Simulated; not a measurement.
# SmHg3O: one candidate of a structure search

Aim: relax a trial structure of SmHg3O and see where it ends.

Program: an electronic-structure code. Level of theory: DFT PBE, scalar-relativistic, plane waves, PAW; 4f electrons in the core of a trivalent norm-conserving potential. These are calculated values, not measurements.

1 further run of the same task is left out (it didn't finish).

## (1) The structure to begin with

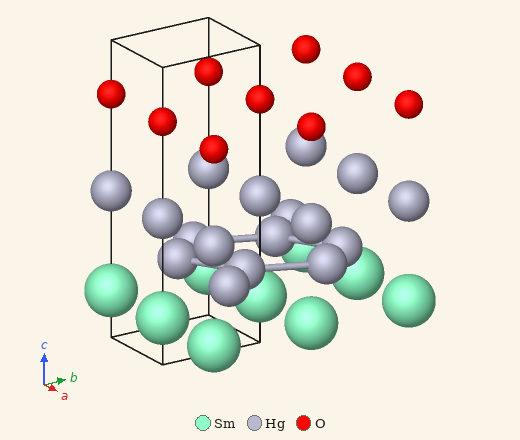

The starting structure, seen slightly off an axis (samarium green, mercury light grey, oxygen red). 2×2×1 cells are drawn. Atoms on the faces are drawn again on the opposite ones.

Coordinates:

```
Sm Hg O
1.0
     4.12964    0.00000    0.00000
    -2.06482    3.57637    0.00000
     0.00000    0.00000    8.27736
Sm Hg O
1 3 1
Direct
  0.00000 0.00000 0.15773
  0.00000 0.00000 0.49259
  0.33333 0.66667 0.30106
  0.66667 0.33333 0.30106
  0.00000 0.00000 0.81790
```

Recipe of the guess: random cell by space group and Wyckoff sites (P6mm, No. 183). The dimensions are guesses.

## (2) The guess as it stands, on a coarse mesh

input.yaml reads:

```yaml
crystal:
  lattice:
    - [4.12963586, 0.0, 0.0]
    - [-2.06481793, 3.57636956, 0.0]
    - [0.0, 0.0, 8.27735604]
  atoms:
    - { symbol: Sm, position: [0.0, 0.0, 0.15772611] }
    - { symbol: Hg, position: [0.0, 0.0, 0.4925855] }
    - { symbol: Hg, position: [0.33333333, 0.66666667, 0.30106028] }
    - { symbol: Hg, position: [0.66666667, 0.33333333, 0.30106028] }
    - { symbol: O, position: [0.0, 0.0, 0.81790187] }
basis:
  ecutwfc: 690
kpoints:
  mp_grid: { grid: [6, 6, 2] }
hamiltonian:
  xc: pbe
  pseudopotentials:
    kind: paw
    paw: { Sm: "pseudopotentials/pbe/nc/lanthanide_3plus/Sm.nc.paw" }
scf:
  occupations: { method: gaussian, width: 0.1 }
  lower_state_search: "off"
output:
  forces: true
  stress: true
  eigenvalues: true
```

Run with:

```sh
$ dft run input.yaml --threads 1 --pin off --max-ram 2560MiB --backend cpu --events-out ev --progress --plain --runs-dir out
```

What it wrote, cut to the lines that bear on the results:

```text
Warning: RAYON_NUM_THREADS=1 ignored (pool sized by the plan → 1); use --threads N
Sm: read from a norm-conserving record beside PAW files; such a site has no one-centre terms, and under a hybrid no exact exchange with its core (scaled_semilocal), whatever hamiltonian.pseudopotentials.frozen_core_exchange says
[...]
Pseudopotentials: kind: paw
Pseudopotential: Sm, nc, valence charge 11, recommended cutoff 680.284656 eV (normal), <dir>
Pseudopotential: Hg, paw, valence charge 20, recommended cutoff 420 eV (normal), Hg.paw
Pseudopotential: O, paw, valence charge 6, recommended cutoff 420 eV (normal), O.paw
Functional definition: PBE
[...]
Crystal: 5 atoms, lattice volume = 122.249 Å³
[...]
SCF converged after 17 iterations
Free energy (F): -43087.223498 eV
[...]
E sigma→0 (E₀):  -43087.205192 eV
Entropy (-TS):   -0.036611 eV (-7.322 meV/atom)
Fermi energy:    10.882673 eV
[...]
--- Forces (eV/Å), atoms counted from 1 ---
  atom   1  Sm     0.00000000     0.00000000   -11.44120612
  atom   2  Hg     0.00000000     0.00000000     6.25461772
  atom   3  Hg     0.00000000    -0.00000000     2.31290802
  atom   4  Hg     0.00000000     0.00000000     2.31290802
  atom   5  O      0.00000000    -0.00000000     0.56071709
[...]
--- Stress (GPa, compression-positive) ---
       62.987059       0.000000       0.000000
        0.000000      62.987059       0.000000
        0.000000       0.000000       8.708294
  P = ⅓ Tr σ = 44.8941 GPa (448.941 kbar)
--- Band table (eV; the first three rows and the last of 14) ---
[...]
```

Run time: 25 s. Hardware: 1 thread of Arm Neoverse V2, shared host; peak memory 0.43 GiB.

From the probe: pressure 44.9 GPa, largest force 11.44 eV/Å, gap on this mesh none (metal). A cheap, loose relaxation comes first.

(Part 1 of 4 ends here.)
